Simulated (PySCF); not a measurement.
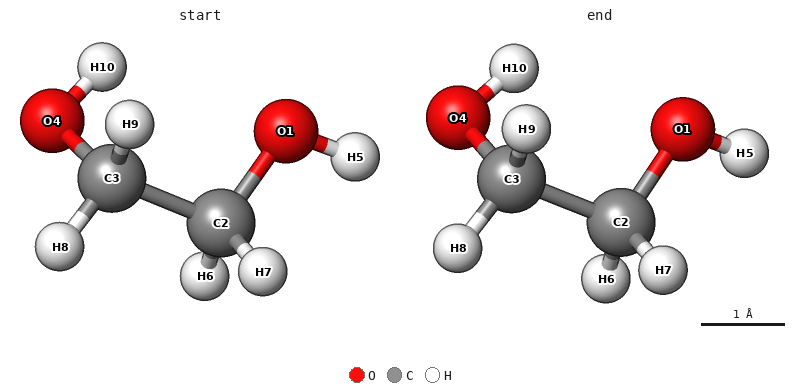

The structure of C₂H₆O₂ before (left) and after (right) a relaxation, at one scale.

Style: ball-and-stick. Shown from a free direction.

The start comes from GFN2-xTB.

Level of theory: PBE0-D3(BJ)/def2-SVP geometry optimisation, gas phase in PySCF 2.14.0, density-fitted response routines. 

Describe what moved and what it gained.

Answer. The largest move after the best rigid fit is that of H5, 0.21 Å. By element the largest moves are H 0.21 Å, O 0.08 Å, C 0.04 Å. Some distances before and after: C2–C3 1.530 → 1.512 Å, C3–H8 1.092 → 1.102 Å, C2–H6 1.098 → 1.107 Å, O1–C2 1.415 → 1.409 Å. Over 9 geometry steps the energy falls by 3.29 kJ/mol. Largest force component: 0.74 eV/Å at the start, 0.0073 eV/Å at the end. The run took about 18 core-seconds on a shared host.
